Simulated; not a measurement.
# NaMo3: candidate structures, part 2 of 4

Which of 2 starting structures gives the lowest energy for NaMo3? Each is relaxed alike.

DFT PBE, scalar-relativistic, plane waves, PAW. The steps go on from the part before.

## (4) Full relaxation (candidate A)

Input file input.yaml:

```yaml
crystal:
  lattice:
    - [4.0368214664, 0.0, 0.0]
    - [0.0, 4.0368214664, 0.0]
    - [0.0, 0.0, 4.0368214664]
  atoms:
    - { symbol: Na, position: [0.0, 0.0, 0.0] }
    - { symbol: Mo, position: [0.0, 0.5, 0.5] }
    - { symbol: Mo, position: [0.5, 0.0, 0.5] }
    - { symbol: Mo, position: [0.5, 0.5, 0.0] }
basis:
  ecutwfc: 420
kpoints:
  mp_grid: { grid: [12, 12, 12] }
hamiltonian:
  xc: pbe
scf:
  occupations: { method: gaussian, width: 0.1 }
output:
  forces: true
  stress: true
  eigenvalues: true
relax:
  adjacent_minimum: "off"
  f_tol: 0.01
  max_steps: 80
  cell: { stress_tol: 0.05 }
```

Run with:

```bash
$ dft run input.yaml --threads 1 --pin off --max-ram 2560MiB --backend cpu --events-out ev --progress --plain --runs-dir out
```

The program printed, cut to the lines that bear on the results:

```text
Warning: RAYON_NUM_THREADS=1 ignored (pool sized by the plan → 1); use --threads N
[...]
Pseudopotentials: kind: paw
Pseudopotential: Na, paw, valence charge 9, recommended cutoff 420 eV (normal), Na.paw
Pseudopotential: Mo, paw, valence charge 14, recommended cutoff 420 eV (normal), Mo.paw
Functional definition: PBE
[...]
Crystal: 4 atoms, lattice volume = 65.784 Å³
[...]
  cell:  # Å, volume = 65.6635 Å³
    - [4.034360398097347, 0.0, -1.2839532962581572e-34]
    - [-2.5679065925163143e-34, 4.034360398097347, 0.0]
    - [-1.2839532962581572e-34, 0.0, 4.034360398097347]
  atoms:
    - { symbol: Na, position: [-7.683848701352607e-48, -7.90984425139239e-49, 4.5199110007956505e-49] }
    - { symbol: Mo, position: [-1.4916699847024544e-47, 0.5, 0.5] }
    - { symbol: Mo, position: [0.5, 1.4689710752585862e-48, 0.5] }
    - { symbol: Mo, position: [0.5, 0.5, -1.3577644727268354e-48] }
```

Run time: 37 s. Hardware: 1 thread of Arm Neoverse V2, shared host; peak memory 0.41 GiB.

The steps of the relaxation:

| step | energy from step 1 (eV/cell) | largest force component (eV/Å) | pressure (GPa) | volume (Å³) |
| --- | --- | --- | --- | --- |
| 1 | 0.0000 | 0.0000 | -0.29 | 65.78 |
| 2 | 0.0001 | 0.0000 | 0.44 | 65.48 |
| 3 | -0.0001 | 0.0000 | 0.00 | 65.66 |
| 4 | -0.0001 | 0.0000 | 0.00 | 65.66 |

Step 1 is the start. Step 4 repeats the geometry before it on a plane-wave basis chosen anew for that cell, so its energy need not be comparable with the rows above. Step 2 was tried and not accepted.

|  | before | after | change |
| --- | --- | --- | --- |
| a (Å) | 4.037 | 4.034 | -0.1 % |
| b (Å) | 4.037 | 4.034 | -0.1 % |
| c (Å) | 4.037 | 4.034 | -0.1 % |
| volume (Å³/atom) | 16.45 | 16.42 | -0.2 % |
| shortest distance (Å) | 2.854 | 2.853 | -0.1 % |
| space group (0.01 Å) | Pm-3m | Pm-3m | same |

Forces and stress were held to the start's 48 operations: a distortion of lower symmetry was not tested.

## (5) Changing settings: xc pbesol, ecutwfc left out

Input file input.yaml:

```yaml
crystal:
  lattice:
    - [4.0343603981, 0.0, 0.0]
    - [0.0, 4.0343603981, 0.0]
    - [0.0, 0.0, 4.0343603981]
  atoms:
    - { symbol: Na, position: [0.0, 0.0, 0.0] }
    - { symbol: Mo, position: [0.0, 0.5, 0.5] }
    - { symbol: Mo, position: [0.5, 0.0, 0.5] }
    - { symbol: Mo, position: [0.5, 0.5, 0.0] }
kpoints:
  mp_grid: { grid: [12, 12, 12] }
hamiltonian:
  xc: pbesol
scf:
  occupations: { method: gaussian, width: 0.1 }
output:
  forces: true
  eigenvalues: true
  stress: true
```

Run with:

```bash
$ dft run input.yaml --threads 1 --pin off --max-ram 2560MiB --backend cpu --events-out ev --progress --plain --runs-dir out
```

The program printed, cut to the lines that bear on the results:

```text
Warning: RAYON_NUM_THREADS=1 ignored (pool sized by the plan → 1); use --threads N
[...]
[... 3 set-up lines as earlier in the session ...]
Functional definition: PBEsol
[...]
Crystal: 4 atoms, lattice volume = 65.664 Å³
[...]
--- Forces (eV/Å), atoms counted from 1 ---
  atom   1  Na    -0.00000000    -0.00000000    -0.00000000
  atom   2  Mo     0.00000000    -0.00000000    -0.00000000
  atom   3  Mo     0.00000000    -0.00000000    -0.00000000
  atom   4  Mo     0.00000000    -0.00000000     0.00000000
[...]
--- Stress (GPa, compression-positive) ---
       -5.604260       0.000000       0.000000
       -0.000000      -5.604260       0.000000
        0.000000       0.000000      -5.604260
  P = ⅓ Tr σ = -5.6043 GPa (-56.043 kbar)
--- Band table (eV; the first three rows and the last of 84) ---
[...]
```

Wall time 7.1 s (1 thread of Arm Neoverse V2, shared host); peak memory 0.39 GiB.

| run | ending | energy change | pressure (GPa) | gap (eV) | force (eV/Å) | cycles | time |
| --- | --- | --- | --- | --- | --- | --- | --- |
| step 4 | converged | - | 0.0 | 0.00 | 0.00 | - | 37 s |
| variant | converged | not comparable | -5.6 | 0.00 | 0.00 | 6 | 7.1 s |

After a change of functional the difference of the totals has no physical meaning; the pressure goes from 0.0 to -5.6 GPa. At this fixed cell a lower pressure means that this functional prefers a smaller volume than the reference.

## (6) Candidate B: AlF3 type (R-3c, No. 167)

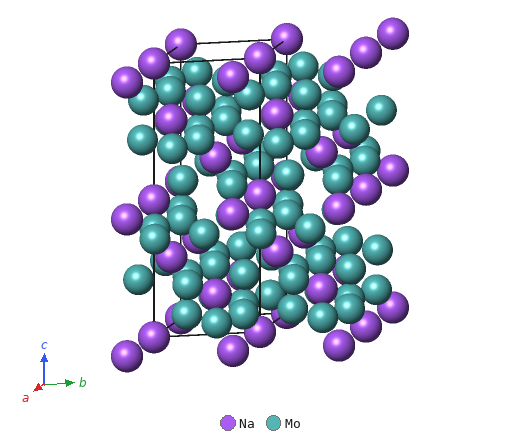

The start of candidate B, seen slightly off an axis (sodium purple, molybdenum teal); 2×2×1 cells, with atoms on the faces drawn twice.

```
Na Mo
1.0
     2.89801    1.67317    4.87702
    -2.89801    1.67317    4.87702
     0.00000   -3.34634    4.87702
Na Mo
2 6
Direct
  0.50000 0.50000 0.50000
  0.00000 0.00000 0.00000
  0.17750 0.32250 0.75000
  0.75000 0.17750 0.32250
  0.32250 0.75000 0.17750
  0.82250 0.67750 0.25000
  0.25000 0.82250 0.67750
  0.67750 0.25000 0.82250
```

## (7) Quick check of gap, pressure and forces (candidate B)

Input file input.yaml:

```yaml
crystal:
  lattice:
    - [2.8980135092, 1.6731688796, 4.8770200757]
    - [-2.8980135092, 1.6731688796, 4.8770200757]
    - [0.0, -3.3463377592, 4.8770200757]
  atoms:
    - { symbol: Na, position: [0.5, 0.5, 0.5] }
    - { symbol: Na, position: [0.0, 0.0, 0.0] }
    - { symbol: Mo, position: [0.1775, 0.3225, 0.75] }
    - { symbol: Mo, position: [0.75, 0.1775, 0.3225] }
    - { symbol: Mo, position: [0.3225, 0.75, 0.1775] }
    - { symbol: Mo, position: [0.8225, 0.6775, 0.25] }
    - { symbol: Mo, position: [0.25, 0.8225, 0.6775] }
    - { symbol: Mo, position: [0.6775, 0.25, 0.8225] }
basis:
  ecutwfc: 420
kpoints:
  mp_grid: { grid: [6, 6, 6] }
hamiltonian:
  xc: pbe
scf:
  occupations: { method: gaussian, width: 0.1 }
  lower_state_search: "off"
output:
  forces: true
  stress: true
  eigenvalues: true
```

Run with:

```bash
$ dft run input.yaml --threads 1 --pin off --max-ram 2560MiB --backend cpu --events-out ev --progress --plain --runs-dir out
```

The program printed, cut to the lines that bear on the results:

```text
Warning: RAYON_NUM_THREADS=1 ignored (pool sized by the plan → 1); use --threads N
[...]
[... 4 set-up lines as earlier in the session ...]
[...]
Crystal: 8 atoms, lattice volume = 141.888 Å³
[...]
  atom   5  Mo     1.45185109     2.51467985     0.00000000
  atom   6  Mo     2.90370217    -0.00000000    -0.00000000
  atom   7  Mo    -1.45185109     2.51467985     0.00000000
  atom   8  Mo    -1.45185109    -2.51467985    -0.00000000
[...]
--- Stress (GPa, compression-positive) ---
       29.115204       0.000000       0.000000
        0.000000      29.115204       0.000000
        0.000000       0.000000      28.798053
  P = ⅓ Tr σ = 29.0095 GPa (290.095 kbar)
--- Band table (eV; the first three rows and the last of 32) ---
[...]
```

Wall time 15 s (1 thread of Arm Neoverse V2, shared host); peak memory 0.5 GiB.

Read-out: pressure 29.0 GPa, largest force 2.90 eV/Å, gap on this mesh none (metal). Stress or forces are large, so a loose relaxation on a coarse mesh comes first.

[end of part 2 of 4]
